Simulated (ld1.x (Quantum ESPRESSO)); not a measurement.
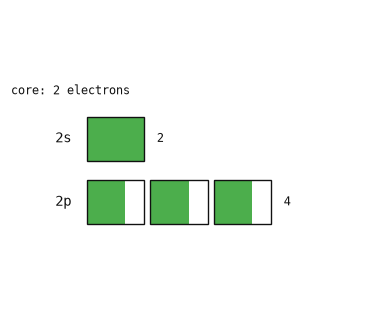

The valence shells of the reference configuration: a box for each of the 2l + 1 orbitals, shaded by the share of the shell that is filled, with the electron count at the right.

## F: pseudopotential generation (part 1 of 2)

System: fluorine (F, Z = 9), core [He], reference valence 2s2 2p4 (an ion of charge +1), valence charge 7.
Method: ultrasoft potential, PBE, scalar-relativistic, made with ld1.x (Quantum ESPRESSO) 7.5.

## The input
```
 &input
   title='F', zed=9., rel=1, dft='PBE', iswitch=3,
   config='[He] 2s2 2p4 3d-2',
   nld=3, rlderiv=1.40, eminld=-5.0, emaxld=5.0, deld=0.02
 /
 &inputp
   pseudotype=3, tm=.true., lloc=-1, rcloc=0.60,
   nlcc=.true., new_core_ps=.true., rcore=0.75,
   which_augfun='PSQ', rmatch_augfun=0.60,
   file_pseudopw='F.UPF', file_wfcaegen='ae.wfc', file_wfcncgen='nc.wfc', file_beta='beta', file_chi='chi', file_wfcusgen='us.wfc'
 /
5
2S  1  0   2.00   0.00  0.70  0.75  0.0
2S  1  0   0.00   0.55  0.70  0.75  0.0
2P  2  1   4.00   0.00  1.05  1.30  0.0
2P  2  1   0.00  -1.10  1.05  1.30  0.0
3D  3  2  -2.00   0.30  1.05  1.15  0.0
 &test
   configts(1)='2s2 2p4'
 /
```

## Input of the test run
```
 &input
   title='F', zed=9., rel=1, dft='PBE', iswitch=2,
   config='[He] 2s2 2p4 3d-2'
 /
 &test
   file_pseudo='F.UPF', nconf=8,
   configts(1)='2s2 2p4',
   configts(2)='2s2 2p5',
   configts(3)='2s2 2p3',
   configts(4)='2s2 2p2',
   configts(5)='2s1 2p6',
   configts(6)='2s2 2p1',
   configts(7)='2s1 2p5',
   configts(8)='2s2 2p5.3'
 /
```

Launched with:
```bash
ld1.x < F.in > F.out
```

## Output
```
     Program LD1 v.7.5

     !!!!!!!!!!!!!!!!!!! WARNING !!!!!!!!!!!!!!!!!!!!!!!
     Message from routine ld1_readin:
     US requires at least two energies per channel 3D
     !!!!!!!!!!!!!!!!!!!!!!!!!!!!!!!!!!!!!!!!!!!!!!!!!!!
     --------------------------- All-electron run ----------------------------

     F
     scalar relativistic calculation

     atomic number is  9.00
     dft =PBE   lsd =0 sic =0 latt =0  beta=0.20 tr2=1.0E-14
     Exchange-correlation= PBE
                           (   1   4   3   4   0   0   0)
     mesh =1105 r(mesh) =  99.76081 a.u. xmin = -7.00 dx = 0.01250
     1 Ry =  13.60569312 eV, c = 137.03599908

     n l     nl                  e(Ry)          e(Ha)          e(eV)
     1 0     1S 1( 2.00)       -50.2821       -25.1410      -684.1226
     2 0     2S 1( 2.00)        -3.4829        -1.7415       -47.3875
     2 1     2P 1( 4.00)        -2.0807        -1.0403       -28.3087

     final scf error:  2.1E-15 reached in  24 iterations

     Etot =    -198.064175 Ry,     -99.032088 Ha,   -2694.800387 eV

     Ekin =     197.957838 Ry,      98.978919 Ha,    2693.353589 eV
     Encl =    -464.349038 Ry,    -232.174519 Ha,   -6317.790508 eV
     Eh   =      87.742187 Ry,      43.871093 Ha,    1193.793270 eV
     Exc  =     -19.415162 Ry,      -9.707581 Ha,    -264.156738 eV

     normalization and overlap integrals

     s(1S/1S) =  1.000000  <r> =   0.1763  <r2> =    0.0420  r(max) =   0.1139
     s(2S/2S) =  1.000000  <r> =   0.9615  <r2> =    1.1139  r(max) =   0.7522
     s(2P/2P) =  1.000000  <r> =   0.9832  <r2> =    1.2443  r(max) =   0.6806

     ------------------------ End of All-electron run ------------------------

     --------------------- Generating US pseudopotential ---------------------

      Generating local potential from pseudized AE potential:
      Matching radius rcloc =   0.6000

      Local pseudo, rcloc= 0.593 Estimated cut-off energy=    66.77 Ry

      Computing core charge for nlcc:

       r > 0.75 : true rho core
      Core charge pseudized with two Bessel functions
      Integrated core pseudo-charge :   0.06
      Wfc-us  2S rcutus= 0.743  Estimated cut-off energy=    80.25 Ry
      Wfc-us  2S rcutus= 0.743  Estimated cut-off energy=    87.79 Ry
      Wfc-us  2P rcutus= 1.288  Estimated cut-off energy=    47.91 Ry
      Wfc-us  2P rcutus= 1.288  Estimated cut-off energy=    55.24 Ry
      Wfc-us  3D rcutus= 1.136  Estimated cut-off energy=    79.88 Ry

     Q pseudized with Bessel functions
     Expected ecutrho=    1381.0057 due to l1=  2   l2=  2

     ------------------- End of pseudopotential generation -------------------

     --------------------------- All-electron run ----------------------------

     F
     scalar relativistic calculation

     atomic number is  9.00
     dft =PBE   lsd =0 sic =0 latt =0  beta=0.20 tr2=1.0E-14
     Exchange-correlation= PBE
                           (   1   4   3   4   0   0   0)
     mesh =1105 r(mesh) =  99.76081 a.u. xmin = -7.00 dx = 0.01250
     1 Ry =  13.60569312 eV, c = 137.03599908

     n l     nl                  e(Ry)          e(Ha)          e(eV)
     1 0     1S 1( 2.00)       -50.2821       -25.1410      -684.1226
     2 0     2S 1( 2.00)        -3.4829        -1.7415       -47.3875
     2 1     2P 1( 4.00)        -2.0807        -1.0403       -28.3087

     final scf error:  2.1E-15 reached in  24 iterations

     Etot =    -198.064175 Ry,     -99.032088 Ha,   -2694.800387 eV

     Ekin =     197.957838 Ry,      98.978919 Ha,    2693.353589 eV
     Encl =    -464.349038 Ry,    -232.174519 Ha,   -6317.790508 eV
     Eh   =      87.742187 Ry,      43.871093 Ha,    1193.793270 eV
     Exc  =     -19.415162 Ry,      -9.707581 Ha,    -264.156738 eV

     normalization and overlap integrals

     s(1S/1S) =  1.000000  <r> =   0.1763  <r2> =    0.0420  r(max) =   0.1139
     s(2S/2S) =  1.000000  <r> =   0.9615  <r2> =    1.1139  r(max) =   0.7522
     s(2P/2P) =  1.000000  <r> =   0.9832  <r2> =    1.2443  r(max) =   0.6806

     ------------------------ End of All-electron run ------------------------

     Computing logarithmic derivative in   1.39661
     Computing logarithmic derivative in   1.39661
     Computing the partial wave expansion
     R is outside the sphere for l=    0 j= 0.00
     R is outside the sphere for l=    0 j= 0.00
     R is outside the sphere for l=    1 j= 0.00
     R is outside the sphere for l=    1 j= 0.00
     R is outside the sphere for l=    2 j= 0.00

     ---------------------- Testing the pseudopotential ----------------------

     F
     scalar relativistic calculation

     atomic number is  9.00   valence charge is  7.00
     dft =PBE   lsd =0 sic =0 latt =0  beta=0.20 tr2=1.0E-14
     mesh =1105 r(mesh) =  99.76081 xmin = -7.00 dx = 0.01250

     n l     nl             e AE (Ry)        e PS (Ry)    De AE-PS (Ry)
     1 0     2S   1( 2.00)       -3.48292       -3.48298        0.00006
     2 1     2P   1( 4.00)       -2.08065       -2.08066        0.00000

     eps = 7.1E-17  iter =  4

     Etot =    -198.064175 Ry,     -99.032088 Ha,   -2694.800387 eV
     Etotps =   -46.931786 Ry,     -23.465893 Ha,    -638.539481 eV

     Ekin =      19.783874 Ry,       9.891937 Ha,     269.173317 eV
     Encl =    -108.747491 Ry,     -54.373745 Ha,   -1479.584990 eV
     Ehrt =      33.883720 Ry,      16.941860 Ha,     461.011501 eV
     Ecxc =      -8.110741 Ry,      -4.055371 Ha,    -110.352256 eV
     (Ecc =      -0.056978 Ry,      -0.028489 Ha,      -0.775228 eV)
     Epseu=      16.258852 Ry,       8.129426 Ha,     221.212948 eV

     ---------------------- End of pseudopotential test ----------------------
```

## Output of the test run (extracts)
```
     ---------------------- Testing the pseudopotential ----------------------

     F
     scalar relativistic calculation

     atomic number is  9.00   valence charge is  7.00
     dft =PBE   lsd =0 sic =0 latt =0  beta=0.20 tr2=1.0E-14
     mesh =1105 r(mesh) =  99.76081 xmin = -7.00 dx = 0.01250

     n l     nl             e AE (Ry)        e PS (Ry)    De AE-PS (Ry)
     1 0     2S   1( 2.00)       -3.48292       -3.48298        0.00006
     2 1     2P   1( 4.00)       -2.08065       -2.08066        0.00000

     eps = 7.1E-17  iter =  4

     Etot =    -198.064175 Ry,     -99.032087 Ha,   -2694.800379 eV
     Etotps =   -46.931786 Ry,     -23.465893 Ha,    -638.539481 eV

     Ekin =      19.783874 Ry,       9.891937 Ha,     269.173317 eV
     Encl =    -108.747491 Ry,     -54.373745 Ha,   -1479.584990 eV
     Ehrt =      33.883720 Ry,      16.941860 Ha,     461.011501 eV
     Ecxc =      -8.110741 Ry,      -4.055371 Ha,    -110.352256 eV
     (Ecc =      -0.056978 Ry,      -0.028489 Ha,      -0.775228 eV)
     Epseu=      16.258852 Ry,       8.129426 Ha,     221.212948 eV

     ---------------------- End of pseudopotential test ----------------------

     ---------------------- Testing the pseudopotential ----------------------

     F
     scalar relativistic calculation

     atomic number is  9.00   valence charge is  7.00
     dft =PBE   lsd =0 sic =0 latt =0  beta=0.20 tr2=1.0E-14
     mesh =1105 r(mesh) =  99.76081 xmin = -7.00 dx = 0.01250

     n l     nl             e AE (Ry)        e PS (Ry)    De AE-PS (Ry)
     1 0     2S   1( 2.00)       -2.19758       -2.19740       -0.00018
     2 1     2P   1( 5.00)       -0.81670       -0.81675        0.00005

     eps = 7.1E-15  iter = 15

     Etot =    -199.489330 Ry,     -99.744665 Ha,   -2714.190600 eV
     Etotps =   -48.357074 Ry,     -24.178537 Ha,    -657.931505 eV
     dEtot_ae =      -1.425155 Ry
     dEtot_ps =      -1.425287 Ry,   Delta E=       0.000133 Ry

     Ekin =      21.237858 Ry,      10.618929 Ha,     288.955784 eV
     Encl =    -119.506068 Ry,     -59.753034 Ha,   -1625.962888 eV
     Ehrt =      42.430354 Ry,      21.215177 Ha,     577.294374 eV
     Ecxc =      -9.135068 Ry,      -4.567534 Ha,    -124.288931 eV
     (Ecc =      -0.056978 Ry,      -0.028489 Ha,      -0.775228 eV)
     Epseu=      16.615850 Ry,       8.307925 Ha,     226.070156 eV

     ---------------------- End of pseudopotential test ----------------------

     ---------------------- Testing the pseudopotential ----------------------

     F
     scalar relativistic calculation

     atomic number is  9.00   valence charge is  7.00
     dft =PBE   lsd =0 sic =0 latt =0  beta=0.20 tr2=1.0E-14
     mesh =1105 r(mesh) =  99.76081 xmin = -7.00 dx = 0.01250

     n l     nl             e AE (Ry)        e PS (Ry)    De AE-PS (Ry)
     1 0     2S   1( 2.00)       -4.99731       -4.99762        0.00030
     2 1     2P   1( 3.00)       -3.60167       -3.60127       -0.00040

     eps = 2.4E-16  iter =  7

     Etot =    -195.242940 Ry,     -97.621470 Ha,   -2656.415526 eV
     Etotps =   -44.110542 Ry,     -22.055271 Ha,    -600.154497 eV
     dEtot_ae =       2.821235 Ry
     dEtot_ps =       2.821244 Ry,   Delta E=      -0.000010 Ry

     Ekin =      17.528809 Ry,       8.764405 Ha,     238.491597 eV
     Encl =     -95.215665 Ry,     -47.607833 Ha,   -1295.475120 eV
     Ehrt =      25.174998 Ry,      12.587499 Ha,     342.523296 eV
     Ecxc =      -6.859270 Ry,      -3.429635 Ha,     -93.325116 eV
     (Ecc =      -0.056978 Ry,      -0.028489 Ha,      -0.775228 eV)
     Epseu=      15.260586 Ry,       7.630293 Ha,     207.630846 eV

     ---------------------- End of pseudopotential test ----------------------

     ---------------------- Testing the pseudopotential ----------------------

     F
     scalar relativistic calculation

     atomic number is  9.00   valence charge is  7.00
     dft =PBE   lsd =0 sic =0 latt =0  beta=0.20 tr2=1.0E-14
     mesh =1105 r(mesh) =  99.76081 xmin = -7.00 dx = 0.01250

     n l     nl             e AE (Ry)        e PS (Ry)    De AE-PS (Ry)
     1 0     2S   1( 2.00)       -6.70364       -6.70356       -0.00008
     2 1     2P   1( 2.00)       -5.34782       -5.34509       -0.00273

     eps = 1.2E-16  iter =  7

     Etot =    -190.786158 Ry,     -95.393079 Ha,   -2595.777923 eV
     Etotps =   -39.654842 Ry,     -19.827421 Ha,    -539.531617 eV
     dEtot_ae =       7.278016 Ry
     dEtot_ps =       7.276944 Ry,   Delta E=       0.001073 Ry

     Ekin =      14.573541 Ry,       7.286770 Ha,     198.283122 eV
     Encl =     -79.148577 Ry,     -39.574288 Ha,   -1076.871246 eV
     Ehrt =      17.000804 Ry,       8.500402 Ha,     231.307716 eV
     Ecxc =      -5.446838 Ry,      -2.723419 Ha,     -74.108012 eV
     (Ecc =      -0.056978 Ry,      -0.028489 Ha,      -0.775228 eV)
     Epseu=      13.366228 Ry,       6.683114 Ha,     181.856802 eV

     ---------------------- End of pseudopotential test ----------------------

     ---------------------- Testing the pseudopotential ----------------------

     F
     scalar relativistic calculation

     atomic number is  9.00   valence charge is  7.00
     dft =PBE   lsd =0 sic =0 latt =0  beta=0.20 tr2=1.0E-14
     mesh =1105 r(mesh) =  99.76081 xmin = -7.00 dx = 0.01250

     n l     nl             e AE (Ry)        e PS (Ry)    De AE-PS (Ry)
     1 0     2S   1( 1.00)       -2.23280       -2.23134       -0.00146
     2 1     2P   1( 6.00)       -0.84819       -0.84837        0.00018

     eps = 3.7E-16  iter = 10

     Etot =    -198.106554 Ry,     -99.053277 Ha,   -2695.376983 eV
     Etotps =   -46.975223 Ry,     -23.487611 Ha,    -639.130464 eV
     dEtot_ae =      -0.042380 Ry
     dEtot_ps =      -0.043436 Ry,   Delta E=       0.001057 Ry

     Ekin =      22.527168 Ry,      11.263584 Ha,     306.497738 eV
     Encl =    -119.856438 Ry,     -59.928219 Ha,   -1630.729919 eV
     Ehrt =      42.188836 Ry,      21.094418 Ha,     574.008356 eV
     Ecxc =      -9.087237 Ry,      -4.543618 Ha,    -123.638156 eV
     (Ecc =      -0.056978 Ry,      -0.028489 Ha,      -0.775228 eV)
     Epseu=      17.252448 Ry,       8.626224 Ha,     234.731517 eV

     ---------------------- End of pseudopotential test ----------------------

     ---------------------- Testing the pseudopotential ----------------------

     F
     scalar relativistic calculation

     atomic number is  9.00   valence charge is  7.00
     dft =PBE   lsd =0 sic =0 latt =0  beta=0.20 tr2=1.0E-14
     mesh =1105 r(mesh) =  99.76081 xmin = -7.00 dx = 0.01250

     n l     nl             e AE (Ry)        e PS (Ry)    De AE-PS (Ry)
     1 0     2S   1( 2.00)       -8.57765       -8.57402       -0.00363
     2 1     2P   1( 1.00)       -7.29740       -7.28465       -0.01275  !

     eps = 3.1E-16  iter =  7

     Etot =    -184.479831 Ry,     -92.239915 Ha,   -2509.975963 eV
     Etotps =   -33.354912 Ry,     -16.677456 Ha,    -453.816696 eV
     dEtot_ae =      13.584344 Ry
     dEtot_ps =      13.576874 Ry,   Delta E=       0.007470 Ry

     Ekin =      11.035332 Ry,       5.517666 Ha,     150.143345 eV
     Encl =     -60.714528 Ry,     -30.357264 Ha,    -826.063235 eV
     Ehrt =       9.924219 Ry,       4.962109 Ha,     135.025878 eV
     Ecxc =      -3.937806 Ry,      -1.968903 Ha,     -53.576578 eV
     (Ecc =      -0.056978 Ry,      -0.028489 Ha,      -0.775228 eV)
     Epseu=      10.337871 Ry,       5.168935 Ha,     140.653894 eV

     ---------------------- End of pseudopotential test ----------------------
```

(Continued in part 2.) Outcome of the run: generated, but the overlap operator is not positive, so unusable.

Time and hardware: the calculation behind this took 2.6 s on one thread (processor not recorded).
